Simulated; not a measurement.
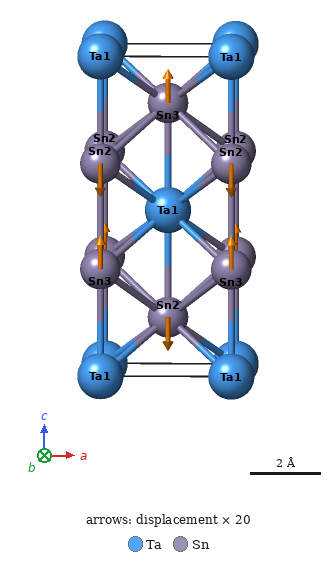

A relaxation of solid TaSn₂ (built on the MoSi2 (C11b)_139 type) (coarse preliminary run). The starting structure is drawn; orange arrows show the displacements (the part carried along by the change of the cell is left out), 20 times their true length.

Style: ball-and-stick. Shown: the conventional cell (2 times the calculation's cell), from a free direction. Lengths and directions refer to the drawn axes.

Case: MoSi2 (C11b) type (I4/mmm, No. 139).

These are results of DFT PBE, scalar-relativistic, plane waves, PAW, not measurements. (plane-wave cutoff 420 eV; k-point mesh 6 × 6 × 6; occupations gaussian; smearing width 0.1 eV; no spin polarisation; cell and atoms relaxed; force threshold 0.04 eV/Å; at most 70 steps)

> Atoms of which element are displaced furthest, and by how much?

Tin: up to 0.049 Å, against 0.000 Å for tantalum.

> What did the optimiser do to the structure, and how much energy did it gain?

After 2 accepted moves (4 points after the start) the energy has fallen by 20.8 meV per atom. Largest force component: 0.49 eV/Å at the start, 0.038 eV/Å at the end. The pressure goes from −3.21 to 0.15 GPa. The line search rejected the trial step at point 1 of the run. The SCF was repeated once at an unchanged geometry on a basis and grid sized afresh for the cell, which shifted the energy by 0.2 meV per atom at most. The largest moves relative to the cell, 0.049 Å, are those of Sn2 and Sn3. Sn3 goes along +c. Ta stays in place. The volume changes by −2.9 %, with a = b 3.756 → 3.671 Å (−2.3 %), c 9.214 → 9.361 Å (+1.6 %). Near-neighbour distances that change, for instance: Ta1–Sn2 3.087 → 3.185 Å, Ta1–Sn2 (another image) 3.060 → 2.996 Å, Sn2–Sn3 3.041 → 2.991 Å, Sn2–Sn3 (another image) 3.083 → 3.098 Å. The space group stays I4/mmm (No. 139). Cost: 16 s on 1 thread of Arm Neoverse V1, on a shared host, peak memory 0.36 GiB.
